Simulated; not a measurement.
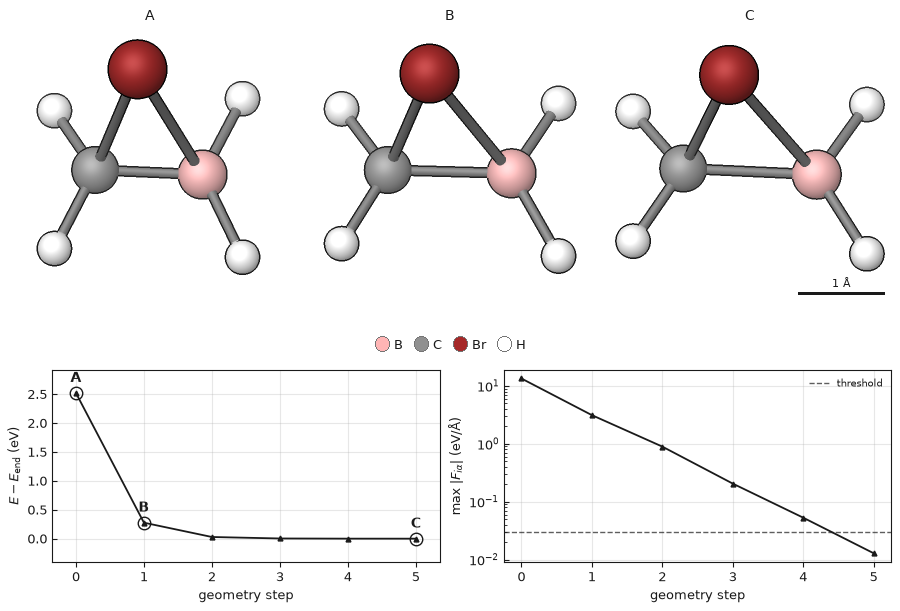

Frames of a relaxation of CH₄BBr, marked on the history of the run. Style: ball-and-stick. Shown at a tilt.

Theory: RKS PBE-D4/def2-SVP. (force threshold 0.03 eV/Å; at most 250 steps)

### What happens along the run?

Over 5 geometry steps the energy falls by 2.520 eV. The largest force component goes from 13 to 0.013 eV/Å. The largest moves after the best rigid fit, 0.29 Å, are those of H atoms. Largest moves by element: H 0.29 Å, B 0.17 Å, Br 0.15 Å, C 0.14 Å. Among the contacts that change: B–C 1.261 → 1.568 Å, Br–C 2.142 → 2.011 Å, B–H 1.220 → 1.215 Å, B–Br 2.309 → 2.305 Å. Among the angles between lasting bonds that change: H–B–H 134.4° → 121.3°, H–C–H 124.2° → 113.1°, B–Br–C 32.6° → 41.9°. From step 0 to 1: H atoms move most (0.20 Å), energy −2.243 eV. From step 1 to 5: H atoms move most (0.11 Å), energy −0.277 eV.

The run behind this (7 atoms in its input) took 9 s on 2 threads of Arm Neoverse V1. Command: `dft run in.yaml --threads 2 --pin off --events-out ev --progress --plain --max-ram 4352MiB`. The host was shared, so the time is rough. The program was a development build.
